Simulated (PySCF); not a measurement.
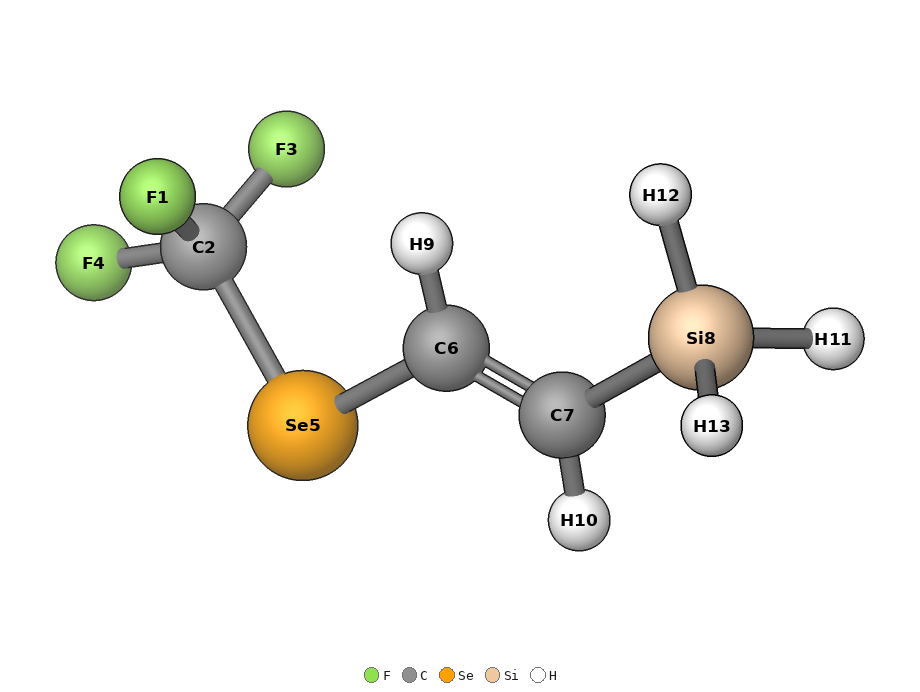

The geometry was computed by an optimisation with GFN2-xTB. No frequency run is at hand to confirm it as a minimum. Properties computed with B3LYP/pcJ-1 (pcSseg-1 on Se) indirect spin-spin coupling, non-relativistic, gas phase (PySCF 2.14.0). Isotopes: 13C, 19F, 1H, 29Si.

Give the spin–spin coupling constants of these pairs, with the number of bonds between them: F1/C2, C2/F3, C2/F4, C7/Si8, Si8/H13, Si8/H12, F1/F3, F3/F4, C6/Si8, Si8/H10, F1/C6, F3/C6, F4/C6, Si8/H9.

| pair | bonds apart | J (Hz) |
| --- | --- | --- |
| F1, C2 | 1 | −410.6 |
| C2, F3 | 1 | −412.7 |
| C2, F4 | 1 | −400.6 |
| C7, Si8 | 1 | −62.3 |
| Si8, H13 | 1 | −216.5 |
| Si8, H12 | 1 | −218.8 |
| F1, F3 | 2 | −3.4 |
| F3, F4 | 2 | 31.5 |
| C6, Si8 | 2 | −4.2 |
| Si8, H10 | 2 | −7.2 |
| F1, C6 | 3 | 2.6 |
| F3, C6 | 3 | 2.4 |
| F4, C6 | 3 | 2.2 |
| Si8, H9 | 3 | −10.8 |

Density functionals are unreliable for couplings to fluorine, so those rows may be far off.

The geometry is semi-empirical. Around Se, Si such bond lengths and angles can be off by a tenth of an ångström or more and by several degrees, and values that hang on the shape move with them.

Time and hardware: the PySCF run behind this (13 atoms in its input) needed 3.7 min of wall time on one thread of Arm Neoverse N1, with a peak memory of 1.3 GiB. The host was shared, so the time is rough.
